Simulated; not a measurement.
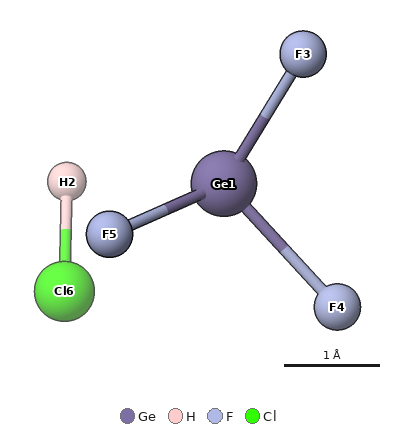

Fig. 1: The structure as given in the input (ball-and-stick view, seen at a tilt; atoms are numbered from 1 in the order of the input). Sticks mark near contacts. Bond lengths as drawn: Cl–H 1.30 Å and F–Ge 1.77 Å.

# GeHClF$_{3}$: molecular dynamics (part 1 of 5)

The run: molecular dynamics of GeHClF$_{3}$, multiplicity 2. Method and program: UKS BLYP-D4/def2-SVP.

It belongs to a series of runs on one base structure; here: dynamics from the highest image of the converged band. Figures and captions count atoms from 1; the log counts them from 0 in places.

What the program printed:
```
Engine: dft, x86_64-unknown-linux-gnu
Functional definition: BLYP
  parameter beta = 0.0042
  parameter a = 0.04918
  parameter b = 0.132
  parameter c = 0.2533
  parameter d = 0.349
  exchange = b88_x(beta = beta)
  correlation = lyp_c(a = a, b = b, c = c, d = d)
1048 factors; their error is unknown
mean field evaluation 1: about -77186.7587 eV, gradient 4.5e1 eV
mean field evaluation 2: about -77148.8524 eV, gradient 1.2e2 eV
mean field evaluation 4: about -77193.0091 eV, gradient 3.2e0 eV
mean field evaluation 8: about -77192.9775 eV, gradient 9.2e-2 eV
mean field evaluation 16: about -77192.9776 eV, gradient 2.1e-5 eV
mean field -77192.97755417 eV, -2836.7896018364 hartree, gradient 2.1e-5 eV, S^2 0.751073; 0 other end points of the search recorded, 0 dependent functions left out
the calculation of the forces begins
reference -77192.97785439 eV, -2836.7896128692 hartree; 39, 38 occupied and 58, 59 virtual orbitals, 1048 factors
md step     0: t =     0.00 fs  T =   300.0 K  F+E_penalty+E_count = -77193.22612923 eV  E_kin = 0.155112 eV  conserved = -77193.07101723 eV  (29 SCF iters)
these checks for a lower state are left out or cut short: starts, cluster_reference, orbital_swaps, neighbouring_geometries, increment
1048 factors; their error is unknown
mean field -77192.97716923 eV, -2836.7895876900 hartree, gradient 3.2e-5 eV, S^2 0.751075; 0 other end points of the search recorded, 0 dependent functions left out
the calculation of the forces begins
reference -77192.97746925 eV, -2836.7895987154 hartree; 39, 38 occupied and 58, 59 virtual orbitals, 1048 factors
md step     1: t =     0.50 fs  T =   299.5 K  F+E_penalty+E_count = -77193.22584849 eV  E_kin = 0.154832 eV  conserved = -77193.07101619 eV  (30 SCF iters)
[... from here on the SCF iterations and repeated set-up lines of each step are left out, up to the last step ...]
md step     2: t =     1.00 fs  T =   298.0 K  F+E_penalty+E_count = -77193.22510887 eV  E_kin = 0.154095 eV  conserved = -77193.07101432 eV  (30 SCF iters)
md step     3: t =     1.50 fs  T =   295.8 K  F+E_penalty+E_count = -77193.22393833 eV  E_kin = 0.152926 eV  conserved = -77193.07101196 eV  (29 SCF iters)
md step     4: t =     2.00 fs  T =   292.7 K  F+E_penalty+E_count = -77193.22237270 eV  E_kin = 0.151363 eV  conserved = -77193.07100955 eV  (29 SCF iters)
md step     5: t =     2.50 fs  T =   289.0 K  F+E_penalty+E_count = -77193.22044980 eV  E_kin = 0.149442 eV  conserved = -77193.07100787 eV  (29 SCF iters)
md step     6: t =     3.00 fs  T =   284.7 K  F+E_penalty+E_count = -77193.21820240 eV  E_kin = 0.147196 eV  conserved = -77193.07100616 eV  (30 SCF iters)
md step     7: t =     3.50 fs  T =   279.8 K  F+E_penalty+E_count = -77193.21565850 eV  E_kin = 0.144654 eV  conserved = -77193.07100488 eV  (30 SCF iters)
md step     8: t =     4.00 fs  T =   274.3 K  F+E_penalty+E_count = -77193.21283993 eV  E_kin = 0.141836 eV  conserved = -77193.07100370 eV  (30 SCF iters)
md step     9: t =     4.50 fs  T =   268.4 K  F+E_penalty+E_count = -77193.20976678 eV  E_kin = 0.138764 eV  conserved = -77193.07100236 eV  (30 SCF iters)
md step    10: t =     5.00 fs  T =   262.0 K  F+E_penalty+E_count = -77193.20646226 eV  E_kin = 0.135462 eV  conserved = -77193.07100044 eV  (27 SCF iters)
md step    11: t =     5.50 fs  T =   255.2 K  F+E_penalty+E_count = -77193.20295814 eV  E_kin = 0.131960 eV  conserved = -77193.07099782 eV  (28 SCF iters)
md step    12: t =     6.00 fs  T =   248.1 K  F+E_penalty+E_count = -77193.19929777 eV  E_kin = 0.128303 eV  conserved = -77193.07099444 eV  (28 SCF iters)
md step    13: t =     6.50 fs  T =   240.9 K  F+E_penalty+E_count = -77193.19553671 eV  E_kin = 0.124546 eV  conserved = -77193.07099044 eV  (28 SCF iters)
md step    14: t =     7.00 fs  T =   233.5 K  F+E_penalty+E_count = -77193.19173998 eV  E_kin = 0.120754 eV  conserved = -77193.07098616 eV  (27 SCF iters)
md step    15: t =     7.50 fs  T =   226.3 K  F+E_penalty+E_count = -77193.18797692 eV  E_kin = 0.116995 eV  conserved = -77193.07098199 eV  (26 SCF iters)
md step    16: t =     8.00 fs  T =   219.2 K  F+E_penalty+E_count = -77193.18431475 eV  E_kin = 0.113336 eV  conserved = -77193.07097830 eV  (27 SCF iters)
md step    17: t =     8.50 fs  T =   212.4 K  F+E_penalty+E_count = -77193.18081257 eV  E_kin = 0.109837 eV  conserved = -77193.07097542 eV  (27 SCF iters)
md step    18: t =     9.00 fs  T =   206.1 K  F+E_penalty+E_count = -77193.17751681 eV  E_kin = 0.106543 eV  conserved = -77193.07097340 eV  (27 SCF iters)
md step    19: t =     9.50 fs  T =   200.2 K  F+E_penalty+E_count = -77193.17445962 eV  E_kin = 0.103487 eV  conserved = -77193.07097220 eV  (27 SCF iters)
md step    20: t =    10.00 fs  T =   194.7 K  F+E_penalty+E_count = -77193.17166004 eV  E_kin = 0.100688 eV  conserved = -77193.07097159 eV  (30 SCF iters)
md step    21: t =    10.50 fs  T =   189.8 K  F+E_penalty+E_count = -77193.16912758 eV  E_kin = 0.098156 eV  conserved = -77193.07097121 eV  (27 SCF iters)
md step    22: t =    11.00 fs  T =   185.5 K  F+E_penalty+E_count = -77193.16686758 eV  E_kin = 0.095897 eV  conserved = -77193.07097077 eV  (27 SCF iters)
md step    23: t =    11.50 fs  T =   181.6 K  F+E_penalty+E_count = -77193.16488630 eV  E_kin = 0.093916 eV  conserved = -77193.07097001 eV  (27 SCF iters)
md step    24: t =    12.00 fs  T =   178.4 K  F+E_penalty+E_count = -77193.16319469 eV  E_kin = 0.092226 eV  conserved = -77193.07096886 eV  (26 SCF iters)
md step    25: t =    12.50 fs  T =   175.7 K  F+E_penalty+E_count = -77193.16180956 eV  E_kin = 0.090842 eV  conserved = -77193.07096749 eV  (25 SCF iters)
md step    26: t =    13.00 fs  T =   173.7 K  F+E_penalty+E_count = -77193.16075154 eV  E_kin = 0.089785 eV  conserved = -77193.07096614 eV  (26 SCF iters)
md step    27: t =    13.50 fs  T =   172.3 K  F+E_penalty+E_count = -77193.16004067 eV  E_kin = 0.089075 eV  conserved = -77193.07096525 eV  (26 SCF iters)
md step    28: t =    14.00 fs  T =   171.6 K  F+E_penalty+E_count = -77193.15969028 eV  E_kin = 0.088725 eV  conserved = -77193.07096513 eV  (27 SCF iters)
md step    29: t =    14.50 fs  T =   171.6 K  F+E_penalty+E_count = -77193.15970169 eV  E_kin = 0.088736 eV  conserved = -77193.07096602 eV  (26 SCF iters)
md step    30: t =    15.00 fs  T =   172.3 K  F+E_penalty+E_count = -77193.16006059 eV  E_kin = 0.089093 eV  conserved = -77193.07096792 eV  (27 SCF iters)
md step    31: t =    15.50 fs  T =   173.6 K  F+E_penalty+E_count = -77193.16073705 eV  E_kin = 0.089766 eV  conserved = -77193.07097073 eV  (26 SCF iters)
md step    32: t =    16.00 fs  T =   175.4 K  F+E_penalty+E_count = -77193.16168829 eV  E_kin = 0.090714 eV  conserved = -77193.07097388 eV  (27 SCF iters)
md step    33: t =    16.50 fs  T =   177.7 K  F+E_penalty+E_count = -77193.16286499 eV  E_kin = 0.091888 eV  conserved = -77193.07097704 eV  (27 SCF iters)
md step    34: t =    17.00 fs  T =   180.3 K  F+E_penalty+E_count = -77193.16421745 eV  E_kin = 0.093238 eV  conserved = -77193.07097985 eV  (27 SCF iters)
md step    35: t =    17.50 fs  T =   183.2 K  F+E_penalty+E_count = -77193.16570143 eV  E_kin = 0.094719 eV  conserved = -77193.07098209 eV  (27 SCF iters)
md step    36: t =    18.00 fs  T =   186.2 K  F+E_penalty+E_count = -77193.16728139 eV  E_kin = 0.096298 eV  conserved = -77193.07098376 eV  (27 SCF iters)
md step    37: t =    18.50 fs  T =   189.4 K  F+E_penalty+E_count = -77193.16893078 eV  E_kin = 0.097946 eV  conserved = -77193.07098502 eV  (27 SCF iters)
md step    38: t =    19.00 fs  T =   192.7 K  F+E_penalty+E_count = -77193.17062932 eV  E_kin = 0.099643 eV  conserved = -77193.07098616 eV  (26 SCF iters)
md step    39: t =    19.50 fs  T =   196.1 K  F+E_penalty+E_count = -77193.17235847 eV  E_kin = 0.101371 eV  conserved = -77193.07098751 eV  (27 SCF iters)
md step    40: t =    20.00 fs  T =   199.4 K  F+E_penalty+E_count = -77193.17409633 eV  E_kin = 0.103107 eV  conserved = -77193.07098935 eV  (26 SCF iters)
md step    41: t =    20.50 fs  T =   202.7 K  F+E_penalty+E_count = -77193.17581352 eV  E_kin = 0.104822 eV  conserved = -77193.07099175 eV  (27 SCF iters)
md step    42: t =    21.00 fs  T =   205.9 K  F+E_penalty+E_count = -77193.17747141 eV  E_kin = 0.106477 eV  conserved = -77193.07099468 eV  (27 SCF iters)
md step    43: t =    21.50 fs  T =   208.9 K  F+E_penalty+E_count = -77193.17902245 eV  E_kin = 0.108025 eV  conserved = -77193.07099745 eV  (31 SCF iters)
md step    44: t =    22.00 fs  T =   211.6 K  F+E_penalty+E_count = -77193.18041561 eV  E_kin = 0.109415 eV  conserved = -77193.07100065 eV  (27 SCF iters)
md step    45: t =    22.50 fs  T =   213.9 K  F+E_penalty+E_count = -77193.18159913 eV  E_kin = 0.110596 eV  conserved = -77193.07100347 eV  (27 SCF iters)
md step    46: t =    23.00 fs  T =   215.7 K  F+E_penalty+E_count = -77193.18252833 eV  E_kin = 0.111523 eV  conserved = -77193.07100550 eV  (27 SCF iters)
md step    47: t =    23.50 fs  T =   216.9 K  F+E_penalty+E_count = -77193.18317053 eV  E_kin = 0.112164 eV  conserved = -77193.07100661 eV  (27 SCF iters)
md step    48: t =    24.00 fs  T =   217.6 K  F+E_penalty+E_count = -77193.18350778 eV  E_kin = 0.112501 eV  conserved = -77193.07100681 eV  (27 SCF iters)
md step    49: t =    24.50 fs  T =   217.6 K  F+E_penalty+E_count = -77193.18353666 eV  E_kin = 0.112530 eV  conserved = -77193.07100630 eV  (27 SCF iters)
md step    50: t =    25.00 fs  T =   217.1 K  F+E_penalty+E_count = -77193.18326492 eV  E_kin = 0.112259 eV  conserved = -77193.07100544 eV  (27 SCF iters)
md step    51: t =    25.50 fs  T =   216.0 K  F+E_penalty+E_count = -77193.18270603 eV  E_kin = 0.111701 eV  conserved = -77193.07100462 eV  (26 SCF iters)
md step    52: t =    26.00 fs  T =   214.4 K  F+E_penalty+E_count = -77193.18187308 eV  E_kin = 0.110869 eV  conserved = -77193.07100414 eV  (26 SCF iters)
md step    53: t =    26.50 fs  T =   212.3 K  F+E_penalty+E_count = -77193.18077397 eV  E_kin = 0.109770 eV  conserved = -77193.07100413 eV  (27 SCF iters)
md step    54: t =    27.00 fs  T =   209.7 K  F+E_penalty+E_count = -77193.17940933 eV  E_kin = 0.108405 eV  conserved = -77193.07100446 eV  (27 SCF iters)
md step    55: t =    27.50 fs  T =   206.5 K  F+E_penalty+E_count = -77193.17777405 eV  E_kin = 0.106769 eV  conserved = -77193.07100495 eV  (27 SCF iters)
md step    56: t =    28.00 fs  T =   202.8 K  F+E_penalty+E_count = -77193.17586133 eV  E_kin = 0.104856 eV  conserved = -77193.07100515 eV  (28 SCF iters)
md step    57: t =    28.50 fs  T =   198.6 K  F+E_penalty+E_count = -77193.17366885 eV  E_kin = 0.102664 eV  conserved = -77193.07100472 eV  (27 SCF iters)
md step    58: t =    29.00 fs  T =   193.8 K  F+E_penalty+E_count = -77193.17120457 eV  E_kin = 0.100201 eV  conserved = -77193.07100338 eV  (27 SCF iters)
md step    59: t =    29.50 fs  T =   188.6 K  F+E_penalty+E_count = -77193.16849064 eV  E_kin = 0.097490 eV  conserved = -77193.07100107 eV  (26 SCF iters)
md step    60: t =    30.00 fs  T =   182.9 K  F+E_penalty+E_count = -77193.16556489 eV  E_kin = 0.094566 eV  conserved = -77193.07099841 eV  (27 SCF iters)
md step    61: t =    30.50 fs  T =   176.9 K  F+E_penalty+E_count = -77193.16247674 eV  E_kin = 0.091482 eV  conserved = -77193.07099477 eV  (27 SCF iters)
md step    62: t =    31.00 fs  T =   170.8 K  F+E_penalty+E_count = -77193.15928505 eV  E_kin = 0.088294 eV  conserved = -77193.07099092 eV  (28 SCF iters)
md step    63: t =    31.50 fs  T =   164.5 K  F+E_penalty+E_count = -77193.15605060 eV  E_kin = 0.085063 eV  conserved = -77193.07098740 eV  (28 SCF iters)
md step    64: t =    32.00 fs  T =   158.3 K  F+E_penalty+E_count = -77193.15283019 eV  E_kin = 0.081846 eV  conserved = -77193.07098436 eV  (27 SCF iters)
md step    65: t =    32.50 fs  T =   152.2 K  F+E_penalty+E_count = -77193.14967281 eV  E_kin = 0.078691 eV  conserved = -77193.07098194 eV  (27 SCF iters)
md step    66: t =    33.00 fs  T =   146.3 K  F+E_penalty+E_count = -77193.14661786 eV  E_kin = 0.075638 eV  conserved = -77193.07098004 eV  (31 SCF iters)
md step    67: t =    33.50 fs  T =   140.6 K  F+E_penalty+E_count = -77193.14369631 eV  E_kin = 0.072718 eV  conserved = -77193.07097846 eV  (27 SCF iters)
md step    68: t =    34.00 fs  T =   135.3 K  F+E_penalty+E_count = -77193.14093421 eV  E_kin = 0.069957 eV  conserved = -77193.07097688 eV  (27 SCF iters)
md step    69: t =    34.50 fs  T =   130.3 K  F+E_penalty+E_count = -77193.13835742 eV  E_kin = 0.067382 eV  conserved = -77193.07097503 eV  (27 SCF iters)
md step    70: t =    35.00 fs  T =   125.8 K  F+E_penalty+E_count = -77193.13599613 eV  E_kin = 0.065023 eV  conserved = -77193.07097276 eV  (23 SCF iters)
md step    71: t =    35.50 fs  T =   121.7 K  F+E_penalty+E_count = -77193.13388786 eV  E_kin = 0.062918 eV  conserved = -77193.07097007 eV  (24 SCF iters)
md step    72: t =    36.00 fs  T =   118.2 K  F+E_penalty+E_count = -77193.13207756 eV  E_kin = 0.061110 eV  conserved = -77193.07096707 eV  (24 SCF iters)
md step    73: t =    36.50 fs  T =   115.4 K  F+E_penalty+E_count = -77193.13061462 eV  E_kin = 0.059650 eV  conserved = -77193.07096413 eV  (23 SCF iters)
md step    74: t =    37.00 fs  T =   113.3 K  F+E_penalty+E_count = -77193.12954754 eV  E_kin = 0.058586 eV  conserved = -77193.07096180 eV  (22 SCF iters)
md step    75: t =    37.50 fs  T =   112.1 K  F+E_penalty+E_count = -77193.12891659 eV  E_kin = 0.057956 eV  conserved = -77193.07096022 eV  (22 SCF iters)
md step    76: t =    38.00 fs  T =   111.8 K  F+E_penalty+E_count = -77193.12874844 eV  E_kin = 0.057789 eV  conserved = -77193.07095978 eV  (22 SCF iters)
md step    77: t =    38.50 fs  T =   112.4 K  F+E_penalty+E_count = -77193.12905185 eV  E_kin = 0.058091 eV  conserved = -77193.07096052 eV  (23 SCF iters)
md step    78: t =    39.00 fs  T =   113.8 K  F+E_penalty+E_count = -77193.12981780 eV  E_kin = 0.058855 eV  conserved = -77193.07096264 eV  (26 SCF iters)
md step    79: t =    39.50 fs  T =   116.2 K  F+E_penalty+E_count = -77193.13102062 eV  E_kin = 0.060056 eV  conserved = -77193.07096483 eV  (27 SCF iters)
md step    80: t =    40.00 fs  T =   119.3 K  F+E_penalty+E_count = -77193.13262636 eV  E_kin = 0.061659 eV  conserved = -77193.07096724 eV  (27 SCF iters)
md step    81: t =    40.50 fs  T =   123.1 K  F+E_penalty+E_count = -77193.13459681 eV  E_kin = 0.063628 eV  conserved = -77193.07096904 eV  (27 SCF iters)
md step    82: t =    41.00 fs  T =   127.5 K  F+E_penalty+E_count = -77193.13689728 eV  E_kin = 0.065926 eV  conserved = -77193.07097100 eV  (26 SCF iters)
md step    83: t =    41.50 fs  T =   132.5 K  F+E_penalty+E_count = -77193.13949668 eV  E_kin = 0.068524 eV  conserved = -77193.07097263 eV  (27 SCF iters)
md step    84: t =    42.00 fs  T =   138.1 K  F+E_penalty+E_count = -77193.14236945 eV  E_kin = 0.071395 eV  conserved = -77193.07097411 eV  (27 SCF iters)
md step    85: t =    42.50 fs  T =   144.1 K  F+E_penalty+E_count = -77193.14549235 eV  E_kin = 0.074517 eV  conserved = -77193.07097582 eV  (27 SCF iters)
md step    86: t =    43.00 fs  T =   150.6 K  F+E_penalty+E_count = -77193.14883945 eV  E_kin = 0.077862 eV  conserved = -77193.07097789 eV  (27 SCF iters)
md step    87: t =    43.50 fs  T =   157.4 K  F+E_penalty+E_count = -77193.15237787 eV  E_kin = 0.081397 eV  conserved = -77193.07098064 eV  (26 SCF iters)
md step    88: t =    44.00 fs  T =   164.6 K  F+E_penalty+E_count = -77193.15606366 eV  E_kin = 0.085080 eV  conserved = -77193.07098413 eV  (26 SCF iters)
md step    89: t =    44.50 fs  T =   171.8 K  F+E_penalty+E_count = -77193.15984062 eV  E_kin = 0.088852 eV  conserved = -77193.07098832 eV  (26 SCF iters)
md step    90: t =    45.00 fs  T =   179.2 K  F+E_penalty+E_count = -77193.16364165 eV  E_kin = 0.092649 eV  conserved = -77193.07099292 eV  (27 SCF iters)
md step    91: t =    45.50 fs  T =   186.4 K  F+E_penalty+E_count = -77193.16739286 eV  E_kin = 0.096395 eV  conserved = -77193.07099741 eV  (30 SCF iters)
md step    92: t =    46.00 fs  T =   193.4 K  F+E_penalty+E_count = -77193.17102020 eV  E_kin = 0.100019 eV  conserved = -77193.07100163 eV  (27 SCF iters)
md step    93: t =    46.50 fs  T =   200.1 K  F+E_penalty+E_count = -77193.17445518 eV  E_kin = 0.103450 eV  conserved = -77193.07100512 eV  (26 SCF iters)
md step    94: t =    47.00 fs  T =   206.2 K  F+E_penalty+E_count = -77193.17764098 eV  E_kin = 0.106633 eV  conserved = -77193.07100764 eV  (27 SCF iters)
md step    95: t =    47.50 fs  T =   211.8 K  F+E_penalty+E_count = -77193.18053561 eV  E_kin = 0.109526 eV  conserved = -77193.07100925 eV  (26 SCF iters)
md step    96: t =    48.00 fs  T =   216.8 K  F+E_penalty+E_count = -77193.18311183 eV  E_kin = 0.112102 eV  conserved = -77193.07101010 eV  (27 SCF iters)
md step    97: t =    48.50 fs  T =   221.2 K  F+E_penalty+E_count = -77193.18535393 eV  E_kin = 0.114344 eV  conserved = -77193.07101007 eV  (27 SCF iters)
md step    98: t =    49.00 fs  T =   224.8 K  F+E_penalty+E_count = -77193.18725430 eV  E_kin = 0.116244 eV  conserved = -77193.07101039 eV  (27 SCF iters)
md step    99: t =    49.50 fs  T =   227.8 K  F+E_penalty+E_count = -77193.18880542 eV  E_kin = 0.117794 eV  conserved = -77193.07101097 eV  (27 SCF iters)
md step   100: t =    50.00 fs  T =   230.1 K  F+E_penalty+E_count = -77193.18999708 eV  E_kin = 0.118985 eV  conserved = -77193.07101187 eV  (27 SCF iters)
md step   101: t =    50.50 fs  T =   231.7 K  F+E_penalty+E_count = -77193.19081462 eV  E_kin = 0.119802 eV  conserved = -77193.07101299 eV  (28 SCF iters)
md step   102: t =    51.00 fs  T =   232.5 K  F+E_penalty+E_count = -77193.19124050 eV  E_kin = 0.120226 eV  conserved = -77193.07101404 eV  (28 SCF iters)
md step   103: t =    51.50 fs  T =   232.6 K  F+E_penalty+E_count = -77193.19125881 eV  E_kin = 0.120244 eV  conserved = -77193.07101469 eV  (29 SCF iters)
md step   104: t =    52.00 fs  T =   231.8 K  F+E_penalty+E_count = -77193.19086085 eV  E_kin = 0.119846 eV  conserved = -77193.07101447 eV  (30 SCF iters)
md step   105: t =    52.50 fs  T =   230.2 K  F+E_penalty+E_count = -77193.19005148 eV  E_kin = 0.119038 eV  conserved = -77193.07101374 eV  (28 SCF iters)
md step   106: t =    53.00 fs  T =   227.9 K  F+E_penalty+E_count = -77193.18885022 eV  E_kin = 0.117839 eV  conserved = -77193.07101146 eV  (28 SCF iters)
md step   107: t =    53.50 fs  T =   224.9 K  F+E_penalty+E_count = -77193.18729459 eV  E_kin = 0.116286 eV  conserved = -77193.07100828 eV  (28 SCF iters)
md step   108: t =    54.00 fs  T =   221.3 K  F+E_penalty+E_count = -77193.18543563 eV  E_kin = 0.114431 eV  conserved = -77193.07100462 eV  (26 SCF iters)
md step   109: t =    54.50 fs  T =   217.3 K  F+E_penalty+E_count = -77193.18333270 eV  E_kin = 0.112332 eV  conserved = -77193.07100076 eV  (27 SCF iters)
md step   110: t =    55.00 fs  T =   212.8 K  F+E_penalty+E_count = -77193.18104754 eV  E_kin = 0.110050 eV  conserved = -77193.07099712 eV  (27 SCF iters)
md step   111: t =    55.50 fs  T =   208.2 K  F+E_penalty+E_count = -77193.17863797 eV  E_kin = 0.107644 eV  conserved = -77193.07099398 eV  (27 SCF iters)
md step   112: t =    56.00 fs  T =   203.4 K  F+E_penalty+E_count = -77193.17615373 eV  E_kin = 0.105162 eV  conserved = -77193.07099141 eV  (27 SCF iters)
md step   113: t =    56.50 fs  T =   198.5 K  F+E_penalty+E_count = -77193.17363486 eV  E_kin = 0.102645 eV  conserved = -77193.07098940 eV  (31 SCF iters)
md step   114: t =    57.00 fs  T =   193.7 K  F+E_penalty+E_count = -77193.17111272 eV  E_kin = 0.100125 eV  conserved = -77193.07098768 eV  (26 SCF iters)
md step   115: t =    57.50 fs  T =   188.8 K  F+E_penalty+E_count = -77193.16861375 eV  E_kin = 0.097628 eV  conserved = -77193.07098595 eV  (27 SCF iters)
md step   116: t =    58.00 fs  T =   184.1 K  F+E_penalty+E_count = -77193.16616416 eV  E_kin = 0.095180 eV  conserved = -77193.07098395 eV  (26 SCF iters)
md step   117: t =    58.50 fs  T =   179.5 K  F+E_penalty+E_count = -77193.16379460 eV  E_kin = 0.092813 eV  conserved = -77193.07098149 eV  (27 SCF iters)
md step   118: t =    59.00 fs  T =   175.2 K  F+E_penalty+E_count = -77193.16154311 eV  E_kin = 0.090565 eV  conserved = -77193.07097850 eV  (26 SCF iters)
```

Cost: the BLYP-D4/def2-SVP dynamics run behind this (6 atoms in its input) took 2.6 min of wall time on 4 threads of Intel Xeon Platinum 8488C (Sapphire Rapids), with a peak memory of 0.19 GiB. Launch command: `dft run input.yaml --threads 4 --pin off --max-ram 5120MiB --backend cpu --events-out ev --progress --plain --runs-dir out`. The host was shared, and the program was a development build.
